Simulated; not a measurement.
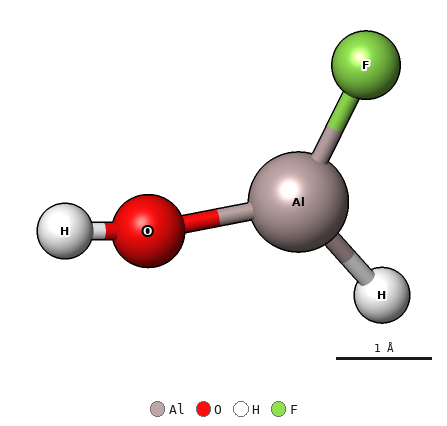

*The starting structure (ball-and-stick view, seen at a tilt). Sticks mark near contacts.*

Bond lengths as drawn: Al–F 1.69 Å, Al–H 1.57 Å, Al–O 1.66 Å and H–O 0.93 Å.

# Run report: AlH2OF, molecular dynamics (part 1 of 4)

System: AlH2OF.
Method: RHF/6-31G.

It belongs to a series of runs on one base structure; here: dynamics from the start.

## Input
```yaml
crystal:
  periodic: [false, false, false]
  atoms:
    - { symbol: Al, position_ang: [-0.05886, -0.025484, -0.040207] }
    - { symbol: O, position_ang: [-0.297546, -0.119635, 1.601791] }
    - { symbol: H, position_ang: [-0.61933, -0.17618, 2.47606] }
    - { symbol: H, position_ang: [1.360556, 0.05651, -0.707649] }
    - { symbol: F, position_ang: [-1.40682, -0.016611, -1.057896] }
basis:
  gaussian: { orbitals: "6-31G" }
hamiltonian:
  xc: hf
md:
  timestep: 1.0
  n_steps: 500
  ensemble: nvt_nose_hoover
  temperature: 700.0
  initial_velocities: maxwell_boltzmann
  seed: 107186
  nose_hoover: { tau: 300.0, chain_length: 5 }
```

Run on 1 thread of Arm Neoverse V1, 24 GiB of memory available, shared host.

Launch command:
```bash
dft run input.yaml --threads 1 --pin off --max-ram 2048MiB --backend cpu --events-out ev --progress --plain --runs-dir out
```

## The program's output
```
Engine: dft, aarch64-unknown-linux-gnu
Functional definition: HF
  exchange = exact_x
  correlation = 0
406 factors; integrals over basis functions are off by at most 1.3e-4 eV
mean field evaluation 1: about -11355.1996 eV, gradient 4.3e1 eV
mean field evaluation 2: about -11355.2054 eV, gradient 4.3e1 eV
mean field evaluation 4: about -11358.6366 eV, gradient 1.5e0 eV
mean field evaluation 8: about -11358.6464 eV, gradient 8.0e-5 eV
mean field -11358.64644201 eV, -417.4225575767 hartree, gradient 1.7e-5 eV, S^2 0.000000; 0 other end points of the search recorded, 0 dependent functions left out
the calculation of the forces begins
reference -11358.64644201 eV, -417.4225575767 hartree; 16, 16 occupied and 19, 19 virtual orbitals, 406 factors
md step     0: t =     0.00 fs  T =   700.0 K  F+E_penalty+E_count = -11358.64644201 eV  E_kin = 0.271446 eV  conserved = -11358.37499601 eV  (25 SCF iters)
these checks for a lower state are left out or cut short: starts, cluster_reference, orbital_swaps, neighbouring_geometries, increment
406 factors; integrals over basis functions are off by at most 1.4e-4 eV
mean field evaluation 16: about -11358.6309 eV, gradient 9.1e-5 eV
mean field -11358.63093078 eV, -417.4219875495 hartree, gradient 3.5e-6 eV, S^2 0.000000; 0 other end points of the search recorded, 0 dependent functions left out
the calculation of the forces begins
reference -11358.63093078 eV, -417.4219875495 hartree; 16, 16 occupied and 19, 19 virtual orbitals, 406 factors
md step     1: t =     1.00 fs  T =   663.3 K  F+E_penalty+E_count = -11358.63093078 eV  E_kin = 0.257211 eV  conserved = -11358.37372012 eV  (24 SCF iters)
[... from here on the SCF iterations and repeated set-up lines of each step are left out, up to the last step ...]
md step     2: t =     2.00 fs  T =   586.3 K  F+E_penalty+E_count = -11358.59998137 eV  E_kin = 0.227340 eV  conserved = -11358.37264212 eV  (24 SCF iters)
md step     3: t =     3.00 fs  T =   509.5 K  F+E_penalty+E_count = -11358.57017481 eV  E_kin = 0.197579 eV  conserved = -11358.37259691 eV  (24 SCF iters)
md step     4: t =     4.00 fs  T =   448.2 K  F+E_penalty+E_count = -11358.54581305 eV  E_kin = 0.173797 eV  conserved = -11358.37201973 eV  (24 SCF iters)
md step     5: t =     5.00 fs  T =   424.1 K  F+E_penalty+E_count = -11358.53631022 eV  E_kin = 0.164442 eV  conserved = -11358.37187497 eV  (21 SCF iters)
md step     6: t =     6.00 fs  T =   439.6 K  F+E_penalty+E_count = -11358.54364012 eV  E_kin = 0.170463 eV  conserved = -11358.37318849 eV  (21 SCF iters)
md step     7: t =     7.00 fs  T =   446.6 K  F+E_penalty+E_count = -11358.54776001 eV  E_kin = 0.173166 eV  conserved = -11358.37461179 eV  (21 SCF iters)
md step     8: t =     8.00 fs  T =   394.1 K  F+E_penalty+E_count = -11358.52679733 eV  E_kin = 0.152824 eV  conserved = -11358.37399749 eV  (24 SCF iters)
md step     9: t =     9.00 fs  T =   298.5 K  F+E_penalty+E_count = -11358.48796252 eV  E_kin = 0.115739 eV  conserved = -11358.37225548 eV  (24 SCF iters)
md step    10: t =    10.00 fs  T =   213.0 K  F+E_penalty+E_count = -11358.45469402 eV  E_kin = 0.082597 eV  conserved = -11358.37213502 eV  (24 SCF iters)
md step    11: t =    11.00 fs  T =   150.9 K  F+E_penalty+E_count = -11358.43080242 eV  E_kin = 0.058498 eV  conserved = -11358.37234839 eV  (25 SCF iters)
md step    12: t =    12.00 fs  T =   111.6 K  F+E_penalty+E_count = -11358.41476982 eV  E_kin = 0.043259 eV  conserved = -11358.37155959 eV  (25 SCF iters)
md step    13: t =    13.00 fs  T =   119.0 K  F+E_penalty+E_count = -11358.41745972 eV  E_kin = 0.046165 eV  conserved = -11358.37134925 eV  (25 SCF iters)
md step    14: t =    14.00 fs  T =   177.1 K  F+E_penalty+E_count = -11358.44128041 eV  E_kin = 0.068694 eV  conserved = -11358.37264835 eV  (24 SCF iters)
md step    15: t =    15.00 fs  T =   239.9 K  F+E_penalty+E_count = -11358.46699870 eV  E_kin = 0.093043 eV  conserved = -11358.37403040 eV  (25 SCF iters)
md step    16: t =    16.00 fs  T =   261.4 K  F+E_penalty+E_count = -11358.47501000 eV  E_kin = 0.101358 eV  conserved = -11358.37374317 eV  (24 SCF iters)
md step    17: t =    17.00 fs  T =   248.2 K  F+E_penalty+E_count = -11358.46917588 eV  E_kin = 0.096238 eV  conserved = -11358.37304686 eV  (25 SCF iters)
md step    18: t =    18.00 fs  T =   223.8 K  F+E_penalty+E_count = -11358.45981824 eV  E_kin = 0.086793 eV  conserved = -11358.37315251 eV  (25 SCF iters)
md step    19: t =    19.00 fs  T =   195.3 K  F+E_penalty+E_count = -11358.44796131 eV  E_kin = 0.075715 eV  conserved = -11358.37239056 eV  (25 SCF iters)
md step    20: t =    20.00 fs  T =   190.8 K  F+E_penalty+E_count = -11358.44509598 eV  E_kin = 0.073980 eV  conserved = -11358.37127715 eV  (27 SCF iters)
md step    21: t =    21.00 fs  T =   245.3 K  F+E_penalty+E_count = -11358.46677487 eV  E_kin = 0.095129 eV  conserved = -11358.37182752 eV  (25 SCF iters)
md step    22: t =    22.00 fs  T =   338.1 K  F+E_penalty+E_count = -11358.50463804 eV  E_kin = 0.131110 eV  conserved = -11358.37373849 eV  (25 SCF iters)
md step    23: t =    23.00 fs  T =   402.4 K  F+E_penalty+E_count = -11358.53037460 eV  E_kin = 0.156027 eV  conserved = -11358.37459748 eV  (25 SCF iters)
md step    24: t =    24.00 fs  T =   406.1 K  F+E_penalty+E_count = -11358.53060492 eV  E_kin = 0.157483 eV  conserved = -11358.37341539 eV  (24 SCF iters)
md step    25: t =    25.00 fs  T =   381.0 K  F+E_penalty+E_count = -11358.52006999 eV  E_kin = 0.147728 eV  conserved = -11358.37267901 eV  (24 SCF iters)
md step    26: t =    26.00 fs  T =   352.6 K  F+E_penalty+E_count = -11358.50934911 eV  E_kin = 0.136737 eV  conserved = -11358.37299146 eV  (25 SCF iters)
md step    27: t =    27.00 fs  T =   321.4 K  F+E_penalty+E_count = -11358.49653959 eV  E_kin = 0.124642 eV  conserved = -11358.37231797 eV  (24 SCF iters)
md step    28: t =    28.00 fs  T =   313.4 K  F+E_penalty+E_count = -11358.49238332 eV  E_kin = 0.121529 eV  conserved = -11358.37131396 eV  (24 SCF iters)
md step    29: t =    29.00 fs  T =   362.1 K  F+E_penalty+E_count = -11358.51165589 eV  E_kin = 0.140417 eV  conserved = -11358.37174270 eV  (23 SCF iters)
md step    30: t =    30.00 fs  T =   451.2 K  F+E_penalty+E_count = -11358.54774457 eV  E_kin = 0.174983 eV  conserved = -11358.37331928 eV  (23 SCF iters)
md step    31: t =    31.00 fs  T =   525.3 K  F+E_penalty+E_count = -11358.57707125 eV  E_kin = 0.203716 eV  conserved = -11358.37398035 eV  (21 SCF iters)
md step    32: t =    32.00 fs  T =   556.4 K  F+E_penalty+E_count = -11358.58860200 eV  E_kin = 0.215779 eV  conserved = -11358.37352298 eV  (24 SCF iters)
md step    33: t =    33.00 fs  T =   550.8 K  F+E_penalty+E_count = -11358.58675600 eV  E_kin = 0.213592 eV  conserved = -11358.37394228 eV  (21 SCF iters)
md step    34: t =    34.00 fs  T =   502.1 K  F+E_penalty+E_count = -11358.56772944 eV  E_kin = 0.194698 eV  conserved = -11358.37388439 eV  (21 SCF iters)
md step    35: t =    35.00 fs  T =   424.2 K  F+E_penalty+E_count = -11358.53571348 eV  E_kin = 0.164510 eV  conserved = -11358.37212425 eV  (21 SCF iters)
md step    36: t =    36.00 fs  T =   379.0 K  F+E_penalty+E_count = -11358.51713632 eV  E_kin = 0.146958 eV  conserved = -11358.37115842 eV  (22 SCF iters)
md step    37: t =    37.00 fs  T =   398.9 K  F+E_penalty+E_count = -11358.52620314 eV  E_kin = 0.154684 eV  conserved = -11358.37255898 eV  (21 SCF iters)
md step    38: t =    38.00 fs  T =   436.1 K  F+E_penalty+E_count = -11358.54231655 eV  E_kin = 0.169105 eV  conserved = -11358.37431701 eV  (21 SCF iters)
md step    39: t =    39.00 fs  T =   429.4 K  F+E_penalty+E_count = -11358.53924976 eV  E_kin = 0.166531 eV  conserved = -11358.37389355 eV  (21 SCF iters)
md step    40: t =    40.00 fs  T =   382.8 K  F+E_penalty+E_count = -11358.52019870 eV  E_kin = 0.148446 eV  conserved = -11358.37299302 eV  (24 SCF iters)
md step    41: t =    41.00 fs  T =   320.6 K  F+E_penalty+E_count = -11358.49635282 eV  E_kin = 0.124314 eV  conserved = -11358.37333849 eV  (24 SCF iters)
md step    42: t =    42.00 fs  T =   242.0 K  F+E_penalty+E_count = -11358.46520287 eV  E_kin = 0.093853 eV  conserved = -11358.37269785 eV  (24 SCF iters)
md step    43: t =    43.00 fs  T =   173.1 K  F+E_penalty+E_count = -11358.43699367 eV  E_kin = 0.067120 eV  conserved = -11358.37125797 eV  (24 SCF iters)
md step    44: t =    44.00 fs  T =   162.0 K  F+E_penalty+E_count = -11358.43260415 eV  E_kin = 0.062820 eV  conserved = -11358.37119972 eV  (26 SCF iters)
md step    45: t =    45.00 fs  T =   211.0 K  F+E_penalty+E_count = -11358.45291698 eV  E_kin = 0.081818 eV  conserved = -11358.37255034 eV  (23 SCF iters)
md step    46: t =    46.00 fs  T =   275.3 K  F+E_penalty+E_count = -11358.47840827 eV  E_kin = 0.106743 eV  conserved = -11358.37316470 eV  (24 SCF iters)
md step    47: t =    47.00 fs  T =   330.3 K  F+E_penalty+E_count = -11358.49935452 eV  E_kin = 0.128101 eV  conserved = -11358.37281417 eV  (24 SCF iters)
md step    48: t =    48.00 fs  T =   376.6 K  F+E_penalty+E_count = -11358.51824196 eV  E_kin = 0.146055 eV  conserved = -11358.37382073 eV  (24 SCF iters)
md step    49: t =    49.00 fs  T =   383.5 K  F+E_penalty+E_count = -11358.52160630 eV  E_kin = 0.148720 eV  conserved = -11358.37459992 eV  (24 SCF iters)
md step    50: t =    50.00 fs  T =   333.0 K  F+E_penalty+E_count = -11358.50039360 eV  E_kin = 0.129125 eV  conserved = -11358.37306018 eV  (24 SCF iters)
md step    51: t =    51.00 fs  T =   278.2 K  F+E_penalty+E_count = -11358.47733276 eV  E_kin = 0.107874 eV  conserved = -11358.37131733 eV  (25 SCF iters)
md step    52: t =    52.00 fs  T =   279.5 K  F+E_penalty+E_count = -11358.47806193 eV  E_kin = 0.108365 eV  conserved = -11358.37161752 eV  (25 SCF iters)
md step    53: t =    53.00 fs  T =   328.6 K  F+E_penalty+E_count = -11358.49848858 eV  E_kin = 0.127422 eV  conserved = -11358.37305757 eV  (25 SCF iters)
md step    54: t =    54.00 fs  T =   378.2 K  F+E_penalty+E_count = -11358.51787973 eV  E_kin = 0.146641 eV  conserved = -11358.37331287 eV  (25 SCF iters)
md step    55: t =    55.00 fs  T =   410.6 K  F+E_penalty+E_count = -11358.53030192 eV  E_kin = 0.159229 eV  conserved = -11358.37324130 eV  (24 SCF iters)
md step    56: t =    56.00 fs  T =   419.2 K  F+E_penalty+E_count = -11358.53436240 eV  E_kin = 0.162549 eV  conserved = -11358.37408308 eV  (24 SCF iters)
md step    57: t =    57.00 fs  T =   381.5 K  F+E_penalty+E_count = -11358.51920699 eV  E_kin = 0.147920 eV  conserved = -11358.37365488 eV  (24 SCF iters)
md step    58: t =    58.00 fs  T =   315.0 K  F+E_penalty+E_count = -11358.49166724 eV  E_kin = 0.122136 eV  conserved = -11358.37198683 eV  (24 SCF iters)
md step    59: t =    59.00 fs  T =   277.0 K  F+E_penalty+E_count = -11358.47620502 eV  E_kin = 0.107415 eV  conserved = -11358.37132142 eV  (24 SCF iters)
md step    60: t =    60.00 fs  T =   292.8 K  F+E_penalty+E_count = -11358.48305305 eV  E_kin = 0.113536 eV  conserved = -11358.37212265 eV  (25 SCF iters)
md step    61: t =    61.00 fs  T =   338.1 K  F+E_penalty+E_count = -11358.50100209 eV  E_kin = 0.131113 eV  conserved = -11358.37257798 eV  (24 SCF iters)
md step    62: t =    62.00 fs  T =   396.4 K  F+E_penalty+E_count = -11358.52300084 eV  E_kin = 0.153706 eV  conserved = -11358.37208325 eV  (24 SCF iters)
md step    63: t =    63.00 fs  T =   472.5 K  F+E_penalty+E_count = -11358.55336581 eV  E_kin = 0.183239 eV  conserved = -11358.37303456 eV  (24 SCF iters)
md step    64: t =    64.00 fs  T =   532.4 K  F+E_penalty+E_count = -11358.57810970 eV  E_kin = 0.206462 eV  conserved = -11358.37469505 eV  (24 SCF iters)
md step    65: t =    65.00 fs  T =   526.4 K  F+E_penalty+E_count = -11358.57521852 eV  E_kin = 0.204121 eV  conserved = -11358.37429364 eV  (24 SCF iters)
md step    66: t =    66.00 fs  T =   468.7 K  F+E_penalty+E_count = -11358.55118255 eV  E_kin = 0.181764 eV  conserved = -11358.37275480 eV  (27 SCF iters)
md step    67: t =    67.00 fs  T =   413.9 K  F+E_penalty+E_count = -11358.52921574 eV  E_kin = 0.160511 eV  conserved = -11358.37216721 eV  (24 SCF iters)
md step    68: t =    68.00 fs  T =   386.0 K  F+E_penalty+E_count = -11358.51868463 eV  E_kin = 0.149683 eV  conserved = -11358.37257965 eV  (25 SCF iters)
md step    69: t =    69.00 fs  T =   375.9 K  F+E_penalty+E_count = -11358.51454800 eV  E_kin = 0.145760 eV  conserved = -11358.37247700 eV  (25 SCF iters)
md step    70: t =    70.00 fs  T =   383.3 K  F+E_penalty+E_count = -11358.51742761 eV  E_kin = 0.148625 eV  conserved = -11358.37260473 eV  (24 SCF iters)
md step    71: t =    71.00 fs  T =   394.4 K  F+E_penalty+E_count = -11358.52321553 eV  E_kin = 0.152941 eV  conserved = -11358.37419434 eV  (24 SCF iters)
md step    72: t =    72.00 fs  T =   359.4 K  F+E_penalty+E_count = -11358.50977601 eV  E_kin = 0.139369 eV  conserved = -11358.37444156 eV  (24 SCF iters)
md step    73: t =    73.00 fs  T =   269.8 K  F+E_penalty+E_count = -11358.47320768 eV  E_kin = 0.104604 eV  conserved = -11358.37273570 eV  (24 SCF iters)
md step    74: t =    74.00 fs  T =   180.4 K  F+E_penalty+E_count = -11358.43738769 eV  E_kin = 0.069942 eV  conserved = -11358.37164831 eV  (24 SCF iters)
md step    75: t =    75.00 fs  T =   131.0 K  F+E_penalty+E_count = -11358.41857553 eV  E_kin = 0.050801 eV  conserved = -11358.37202769 eV  (24 SCF iters)
md step    76: t =    76.00 fs  T =   116.0 K  F+E_penalty+E_count = -11358.41269438 eV  E_kin = 0.044980 eV  conserved = -11358.37200819 eV  (25 SCF iters)
md step    77: t =    77.00 fs  T =   139.8 K  F+E_penalty+E_count = -11358.42092503 eV  E_kin = 0.054211 eV  conserved = -11358.37105081 eV  (25 SCF iters)
md step    78: t =    78.00 fs  T =   225.1 K  F+E_penalty+E_count = -11358.45486731 eV  E_kin = 0.087289 eV  conserved = -11358.37197829 eV  (25 SCF iters)
md step    79: t =    79.00 fs  T =   338.8 K  F+E_penalty+E_count = -11358.50083143 eV  E_kin = 0.131398 eV  conserved = -11358.37393238 eV  (24 SCF iters)
md step    80: t =    80.00 fs  T =   417.3 K  F+E_penalty+E_count = -11358.53129389 eV  E_kin = 0.161830 eV  conserved = -11358.37409708 eV  (23 SCF iters)
md step    81: t =    81.00 fs  T =   449.3 K  F+E_penalty+E_count = -11358.54289678 eV  E_kin = 0.174231 eV  conserved = -11358.37345414 eV  (21 SCF iters)
md step    82: t =    82.00 fs  T =   456.0 K  F+E_penalty+E_count = -11358.54527056 eV  E_kin = 0.176843 eV  conserved = -11358.37337982 eV  (21 SCF iters)
md step    83: t =    83.00 fs  T =   445.3 K  F+E_penalty+E_count = -11358.54069196 eV  E_kin = 0.172665 eV  conserved = -11358.37314361 eV  (21 SCF iters)
md step    84: t =    84.00 fs  T =   431.0 K  F+E_penalty+E_count = -11358.53366114 eV  E_kin = 0.167125 eV  conserved = -11358.37181441 eV  (24 SCF iters)
md step    85: t =    85.00 fs  T =   453.9 K  F+E_penalty+E_count = -11358.54209111 eV  E_kin = 0.175995 eV  conserved = -11358.37153902 eV  (24 SCF iters)
md step    86: t =    86.00 fs  T =   516.2 K  F+E_penalty+E_count = -11358.56815560 eV  E_kin = 0.200181 eV  conserved = -11358.37360046 eV  (24 SCF iters)
md step    87: t =    87.00 fs  T =   553.4 K  F+E_penalty+E_count = -11358.58340055 eV  E_kin = 0.214596 eV  conserved = -11358.37463272 eV  (24 SCF iters)
md step    88: t =    88.00 fs  T =   528.5 K  F+E_penalty+E_count = -11358.57253663 eV  E_kin = 0.204925 eV  conserved = -11358.37364522 eV  (24 SCF iters)
md step    89: t =    89.00 fs  T =   470.0 K  F+E_penalty+E_count = -11358.54880994 eV  E_kin = 0.182254 eV  conserved = -11358.37278113 eV  (27 SCF iters)
md step    90: t =    90.00 fs  T =   407.9 K  F+E_penalty+E_count = -11358.52467107 eV  E_kin = 0.158179 eV  conserved = -11358.37288677 eV  (24 SCF iters)
md step    91: t =    91.00 fs  T =   343.2 K  F+E_penalty+E_count = -11358.49909431 eV  E_kin = 0.133085 eV  conserved = -11358.37255064 eV  (25 SCF iters)
md step    92: t =    92.00 fs  T =   290.4 K  F+E_penalty+E_count = -11358.47718921 eV  E_kin = 0.112627 eV  conserved = -11358.37122841 eV  (24 SCF iters)
md step    93: t =    93.00 fs  T =   287.8 K  F+E_penalty+E_count = -11358.47616634 eV  E_kin = 0.111584 eV  conserved = -11358.37136440 eV  (24 SCF iters)
md step    94: t =    94.00 fs  T =   329.9 K  F+E_penalty+E_count = -11358.49392936 eV  E_kin = 0.127929 eV  conserved = -11358.37290794 eV  (25 SCF iters)
md step    95: t =    95.00 fs  T =   369.8 K  F+E_penalty+E_count = -11358.50971566 eV  E_kin = 0.143391 eV  conserved = -11358.37337578 eV  (25 SCF iters)
md step    96: t =    96.00 fs  T =   387.7 K  F+E_penalty+E_count = -11358.51635415 eV  E_kin = 0.150352 eV  conserved = -11358.37321046 eV  (24 SCF iters)
md step    97: t =    97.00 fs  T =   386.2 K  F+E_penalty+E_count = -11358.51607560 eV  E_kin = 0.149779 eV  conserved = -11358.37366737 eV  (25 SCF iters)
md step    98: t =    98.00 fs  T =   351.9 K  F+E_penalty+E_count = -11358.50296524 eV  E_kin = 0.136459 eV  conserved = -11358.37403373 eV  (25 SCF iters)
md step    99: t =    99.00 fs  T =   278.9 K  F+E_penalty+E_count = -11358.47319071 eV  E_kin = 0.108163 eV  conserved = -11358.37269063 eV  (25 SCF iters)
md step   100: t =   100.00 fs  T =   215.8 K  F+E_penalty+E_count = -11358.44677845 eV  E_kin = 0.083670 eV  conserved = -11358.37087898 eV  (25 SCF iters)
md step   101: t =   101.00 fs  T =   218.6 K  F+E_penalty+E_count = -11358.44860923 eV  E_kin = 0.084782 eV  conserved = -11358.37169332 eV  (25 SCF iters)
md step   102: t =   102.00 fs  T =   263.9 K  F+E_penalty+E_count = -11358.46790596 eV  E_kin = 0.102347 eV  conserved = -11358.37353260 eV  (25 SCF iters)
md step   103: t =   103.00 fs  T =   290.6 K  F+E_penalty+E_count = -11358.47833330 eV  E_kin = 0.112678 eV  conserved = -11358.37375435 eV  (24 SCF iters)
md step   104: t =   104.00 fs  T =   282.8 K  F+E_penalty+E_count = -11358.47466709 eV  E_kin = 0.109673 eV  conserved = -11358.37322454 eV  (23 SCF iters)
md step   105: t =   105.00 fs  T =   253.4 K  F+E_penalty+E_count = -11358.46317337 eV  E_kin = 0.098272 eV  conserved = -11358.37325681 eV  (24 SCF iters)
md step   106: t =   106.00 fs  T =   202.8 K  F+E_penalty+E_count = -11358.44337235 eV  E_kin = 0.078656 eV  conserved = -11358.37317867 eV  (23 SCF iters)
md step   107: t =   107.00 fs  T =   141.1 K  F+E_penalty+E_count = -11358.41792887 eV  E_kin = 0.054717 eV  conserved = -11358.37175636 eV  (24 SCF iters)
md step   108: t =   108.00 fs  T =   117.5 K  F+E_penalty+E_count = -11358.40773993 eV  E_kin = 0.045578 eV  conserved = -11358.37076870 eV  (25 SCF iters)
md step   109: t =   109.00 fs  T =   162.9 K  F+E_penalty+E_count = -11358.42640700 eV  E_kin = 0.063154 eV  conserved = -11358.37192898 eV  (25 SCF iters)
md step   110: t =   110.00 fs  T =   243.6 K  F+E_penalty+E_count = -11358.45848407 eV  E_kin = 0.094457 eV  conserved = -11358.37280418 eV  (24 SCF iters)
md step   111: t =   111.00 fs  T =   327.5 K  F+E_penalty+E_count = -11358.49069788 eV  E_kin = 0.126982 eV  conserved = -11358.37263765 eV  (25 SCF iters)
md step   112: t =   112.00 fs  T =   412.9 K  F+E_penalty+E_count = -11358.52410350 eV  E_kin = 0.160118 eV  conserved = -11358.37309642 eV  (27 SCF iters)
md step   113: t =   113.00 fs  T =   482.0 K  F+E_penalty+E_count = -11358.55182918 eV  E_kin = 0.186891 eV  conserved = -11358.37427915 eV  (21 SCF iters)
md step   114: t =   114.00 fs  T =   498.2 K  F+E_penalty+E_count = -11358.55766712 eV  E_kin = 0.193173 eV  conserved = -11358.37408906 eV  (21 SCF iters)
md step   115: t =   115.00 fs  T =   472.8 K  F+E_penalty+E_count = -11358.54545059 eV  E_kin = 0.183334 eV  conserved = -11358.37196400 eV  (21 SCF iters)
md step   116: t =   116.00 fs  T =   472.5 K  F+E_penalty+E_count = -11358.54441714 eV  E_kin = 0.183212 eV  conserved = -11358.37130133 eV  (21 SCF iters)
md step   117: t =   117.00 fs  T =   521.2 K  F+E_penalty+E_count = -11358.56446511 eV  E_kin = 0.202122 eV  conserved = -11358.37270150 eV  (21 SCF iters)
md step   118: t =   118.00 fs  T =   580.2 K  F+E_penalty+E_count = -11358.58771437 eV  E_kin = 0.224987 eV  conserved = -11358.37337713 eV  (21 SCF iters)
md step   119: t =   119.00 fs  T =   623.8 K  F+E_penalty+E_count = -11358.60428081 eV  E_kin = 0.241909 eV  conserved = -11358.37334265 eV  (23 SCF iters)
md step   120: t =   120.00 fs  T =   647.7 K  F+E_penalty+E_count = -11358.61364482 eV  E_kin = 0.251156 eV  conserved = -11358.37380001 eV  (24 SCF iters)
md step   121: t =   121.00 fs  T =   632.9 K  F+E_penalty+E_count = -11358.60797277 eV  E_kin = 0.245424 eV  conserved = -11358.37420277 eV  (24 SCF iters)
md step   122: t =   122.00 fs  T =   566.8 K  F+E_penalty+E_count = -11358.58078134 eV  E_kin = 0.219802 eV  conserved = -11358.37295591 eV  (24 SCF iters)
```

The run behind this (5 atoms in its input) needed 2.8 min of wall time on one thread of Arm Neoverse V1. The machine was shared, and the program was a development build.
